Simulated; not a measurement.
## Single-point calculation, with input and output: Si5H12

- system: Si5H12, multiplicity 3, SMILES [SiH3][Si]([SiH3])([SiH3])[SiH3]
- method: CCSD(T)/6-31G*, UHF

The geometry is that of the parent species in another charge or spin state. The geometry comes from this level: PBE0-D4/def2-TZVP.

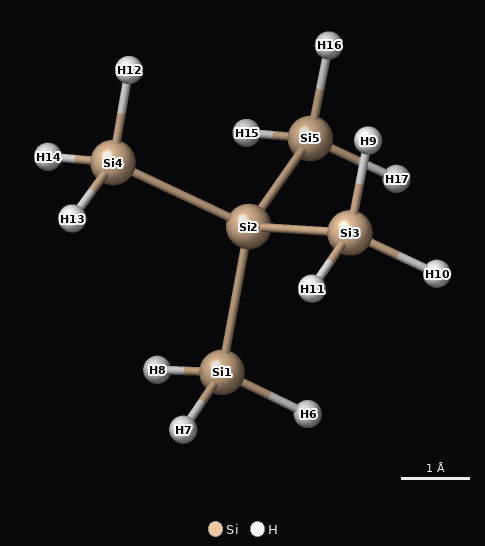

*The input geometry (ball-and-stick view, seen at a tilt; atoms are numbered from 1 in the order of the input).*

Bond lengths as drawn: H–Si 1.49 Å and Si–Si 2.34 Å.

**Key numbers**

```csv
quantity,value
outcome,converged
total energy,−1451.818595 hartree
SCF energy,−1451.302502 hartree
MP2 energy,−1451.704243 hartree
CCSD energy,−1451.800918 hartree
correlation energy,−0.516093 hartree
(T) correction,−0.017677 hartree
basis functions,114
T1 diagnostic,0.025
⟨S²⟩,2.009
SCF solution under orbital rotations,stable
hardware,"1 thread of Intel Xeon @ 2.90GHz (Ice Lake), 16 GiB of memory available, shared host"
wall time,7.1 min
peak memory,1.6 GiB
```

**The input**
```yaml
basis:
  gaussian:
    orbitals: 6-31G_st_-spherical.json
crystal:
  periodic: [false, false, false]
  atoms:
    - {symbol: Si, position_ang: [-0.373100, 1.166600, -1.986100]}
    - {symbol: Si, position_ang: [-0.001900, -0.001100, 0.002500]}
    - {symbol: Si, position_ang: [2.215500, 0.293800, 0.674300]}
    - {symbol: Si, position_ang: [-0.416100, -2.274200, -0.339800]}
    - {symbol: Si, position_ang: [-1.431100, 0.812800, 1.661200]}
    - {symbol: H, position_ang: [-0.119200, 2.618800, -1.784800]}
    - {symbol: H, position_ang: [0.535400, 0.667300, -3.053500]}
    - {symbol: H, position_ang: [-1.780200, 0.986300, -2.434900]}
    - {symbol: H, position_ang: [2.471100, -0.440400, 1.942900]}
    - {symbol: H, position_ang: [2.498300, 1.738000, 0.893800]}
    - {symbol: H, position_ang: [3.142700, -0.220400, -0.369500]}
    - {symbol: H, position_ang: [-0.165900, -3.037900, 0.912300]}
    - {symbol: H, position_ang: [0.474100, -2.804800, -1.407600]}
    - {symbol: H, position_ang: [-1.830700, -2.482700, -0.751100]}
    - {symbol: H, position_ang: [-2.850200, 0.623200, 1.256500]}
    - {symbol: H, position_ang: [-1.199600, 0.090200, 2.941100]}
    - {symbol: H, position_ang: [-1.188300, 2.264000, 1.882700]}
magnetization:
  spin_polarized: true
  initial_magnetization: 2
correlation:
  method: ccsd_t
  frozen_orbitals: {H: 0, Si: 5}
accuracy: high
scf:
  omitted_lower_state_checks: [cluster_reference, increment]
```

Run as:
```bash
dft run input.yaml --threads 1 --pin off --max-ram 3480MiB --events-out events.jsonl --progress --plain --runs-dir runs
```

**The program's output**
```
Functional definition: HF
  name "HF"
  exchange = exact_x
  correlation = 0
these checks for a lower state are left out or cut short: cluster_reference, increment
2681 factors; integrals over basis functions are off by at most 7.6e-9 eV
mean field evaluation 1: about -39487.9715 eV, gradient 1.3e1 eV
mean field evaluation 2: about -39488.1891 eV, gradient 1.3e1 eV
mean field evaluation 4: about -39490.6941 eV, gradient 1.7e0 eV
mean field evaluation 8: about -39490.7553 eV, gradient 6.9e-1 eV
mean field evaluation 16: about -39491.9416 eV, gradient 6.1e-2 eV
mean field evaluation 32: about -39491.9498 eV, gradient 1.4e-7 eV
mean field evaluation 64: about -39491.9452 eV, gradient 1.7e-2 eV
mean field evaluation 96: about -39491.9420 eV, gradient 7.1e-2 eV
mean field evaluation 128: about -39491.2036 eV, gradient 2.0e0 eV
mean field evaluation 160: about -39491.9526 eV, gradient 3.7e-3 eV
mean field evaluation 192: about -39491.9428 eV, gradient 2.3e-1 eV
mean field evaluation 224: about -39488.2648 eV, gradient 1.4e1 eV
mean field evaluation 256: about -39491.7813 eV, gradient 1.3e0 eV
mean field evaluation 288: about -39491.9517 eV, gradient 1.6e-8 eV
mean field evaluation 320: about -39491.9314 eV, gradient 2.3e-1 eV
mean field evaluation 352: about -39491.9466 eV, gradient 3.1e-1 eV
mean field evaluation 384: about -39491.4762 eV, gradient 1.4e0 eV
mean field evaluation 416: about -39491.9496 eV, gradient 9.4e-2 eV
mean field evaluation 448: about -39491.8767 eV, gradient 5.7e-3 eV
mean field evaluation 480: about -39491.9477 eV, gradient 8.9e-2 eV
mean field evaluation 512: about -39491.9484 eV, gradient 6.7e-2 eV
mean field evaluation 544: about -39491.9328 eV, gradient 2.2e-1 eV
mean field evaluation 576: about -39491.3689 eV, gradient 2.1e0 eV
mean field evaluation 608: about -39491.9496 eV, gradient 3.0e-1 eV
mean field evaluation 640: about -39491.9515 eV, gradient 1.4e-1 eV
mean field evaluation 672: about -39490.8896 eV, gradient 7.3e-4 eV
mean field -39491.95293775 eV, -1451.3025018553 hartree, gradient 6.4e-8 eV, S^2 2.009216; 34 other end points of the search recorded, 0 dependent functions left out
25 core orbitals not correlated: weight in the atoms' cores, before any rotation towards them, 1.000 or more for the frozen orbitals, at most 0.000 for the correlated occupied ones
reference -39491.95293775 eV, -1451.3025018553 hartree; 17, 15 occupied and 72, 74 virtual orbitals, 2681 factors
second order -10.93192564 eV of doubles, -0.00000000 eV of singles
cycle   1  -12.69497803 eV  change    -1.8e0 eV  update   1.2e-1
cycle   2  -13.47877496 eV  change   -7.8e-1 eV  update   4.9e-2
cycle   3  -13.56169362 eV  change   -8.3e-2 eV  update   2.1e-2
cycle   4  -13.55608115 eV  change    5.6e-3 eV  update   1.2e-2
cycle   5  -13.55500107 eV  change    1.1e-3 eV  update   7.8e-3
cycle   6  -13.55853574 eV  change   -3.5e-3 eV  update   5.2e-3
cycle   7  -13.56130976 eV  change   -2.8e-3 eV  update   3.8e-3
cycle   8  -13.56295344 eV  change   -1.6e-3 eV  update   2.7e-3
cycle   9  -13.56263320 eV  change    3.2e-4 eV  update   1.7e-3
cycle  10  -13.56243317 eV  change    2.0e-4 eV  update   8.8e-4
cycle  11  -13.56271121 eV  change   -2.8e-4 eV  update   5.7e-4
cycle  12  -13.56268151 eV  change    3.0e-5 eV  update   4.4e-4
cycle  13  -13.56270810 eV  change   -2.7e-5 eV  update   4.1e-4
cycle  14  -13.56250230 eV  change    2.1e-4 eV  update   3.7e-4
cycle  15  -13.56248232 eV  change    2.0e-5 eV  update   3.1e-4
cycle  16  -13.56260837 eV  change   -1.3e-4 eV  update   2.1e-4
cycle  17  -13.56269736 eV  change   -8.9e-5 eV  update   1.4e-4
cycle  18  -13.56266398 eV  change    3.3e-5 eV  update   9.9e-5
cycle  19  -13.56260109 eV  change    6.3e-5 eV  update   7.8e-5
cycle  20  -13.56258145 eV  change    2.0e-5 eV  update   6.7e-5
cycle  21  -13.56259095 eV  change   -9.5e-6 eV  update   5.8e-5
cycle  22  -13.56260184 eV  change   -1.1e-5 eV  update   4.3e-5
cycle  23  -13.56259773 eV  change    4.1e-6 eV  update   3.0e-5
cycle  24  -13.56258898 eV  change    8.8e-6 eV  update   2.2e-5
cycle  25  -13.56259539 eV  change   -6.4e-6 eV  update   1.7e-5
cycle  26  -13.56260571 eV  change   -1.0e-5 eV  update   1.2e-5
cycle  27  -13.56260885 eV  change   -3.1e-6 eV  update   7.9e-6
cycle  28  -13.56260694 eV  change    1.9e-6 eV  update   6.5e-6
cycle  29  -13.56260479 eV  change    2.2e-6 eV  update   5.6e-6
cycle  30  -13.56260505 eV  change   -2.6e-7 eV  update   4.9e-6
cycle  31  -13.56260680 eV  change   -1.7e-6 eV  update   4.1e-6
cycle  32  -13.56260693 eV  change   -1.3e-7 eV  update   3.1e-6
cycle  33  -13.56260582 eV  change    1.1e-6 eV  update   2.2e-6
cycle  34  -13.56260512 eV  change    6.9e-7 eV  update   1.6e-6
cycle  35  -13.56260536 eV  change   -2.4e-7 eV  update   1.4e-6
cycle  36  -13.56260590 eV  change   -5.4e-7 eV  update   1.2e-6
cycle  37  -13.56260647 eV  change   -5.7e-7 eV  update   9.7e-7
cycle  38  -13.56260652 eV  change   -4.8e-8 eV  update   6.8e-7
cycle  39  -13.56260630 eV  change    2.1e-7 eV  update   4.5e-7
cycle  40  -13.56260615 eV  change    1.5e-7 eV  update   3.1e-7
cycle  41  -13.56260610 eV  change    5.5e-8 eV  update   2.3e-7
cycle  42  -13.56260610 eV  change   -5.3e-9 eV  update   1.8e-7
cycle  43  -13.56260610 eV  change   4.8e-10 eV  update   1.5e-7
cycle  44  -13.56260609 eV  change    9.9e-9 eV  update   1.2e-7
cycle  45  -13.56260608 eV  change    1.1e-8 eV  update   1.1e-7
cycle  46  -13.56260607 eV  change    5.2e-9 eV  update   9.2e-8
cycle  47  -13.56260608 eV  change   -1.1e-8 eV  update   7.9e-8
cycle  48  -13.56260608 eV  change    1.3e-9 eV  update   6.8e-8
cycle  49  -13.56260608 eV  change    3.3e-9 eV  update   6.0e-8
cycle  50  -13.56260608 eV  change  -8.1e-10 eV  update   5.3e-8
cycle  51  -13.56260593 eV  change    1.5e-7 eV  update   1.4e-7
cycle  52  -13.56260591 eV  change    1.9e-8 eV  update   5.5e-8
cycle  53  -13.56260590 eV  change    1.6e-8 eV  update   3.7e-8
cycle  54  -13.56260589 eV  change    6.8e-9 eV  update   3.2e-8
cycle  55  -13.56260589 eV  change   -1.1e-9 eV  update   2.8e-8
cycle  56  -13.56260589 eV  change   -1.8e-9 eV  update   2.6e-8
cycle  57  -13.56260590 eV  change   -3.2e-9 eV  update   2.2e-8
cycle  58  -13.56260590 eV  change   -3.3e-9 eV  update   1.7e-8
cycle  59  -13.56260590 eV  change  -7.3e-10 eV  update   1.2e-8
cycle  60  -13.56260590 eV  change   4.5e-10 eV  update   7.9e-9
cycle  61  -13.56260590 eV  change   7.3e-10 eV  update   5.6e-9
cycle  62  -13.56260590 eV  change   3.4e-10 eV  update   4.5e-9
cycle  63  -13.56260590 eV  change   3.2e-10 eV  update   3.9e-9
perturbative correction -0.48101020 eV, -0.0176767987 hartree
Total energy: -39505.99655385 eV, -1451.8185952277 hartree
Checks for a lower state left out: cluster_reference, increment
```
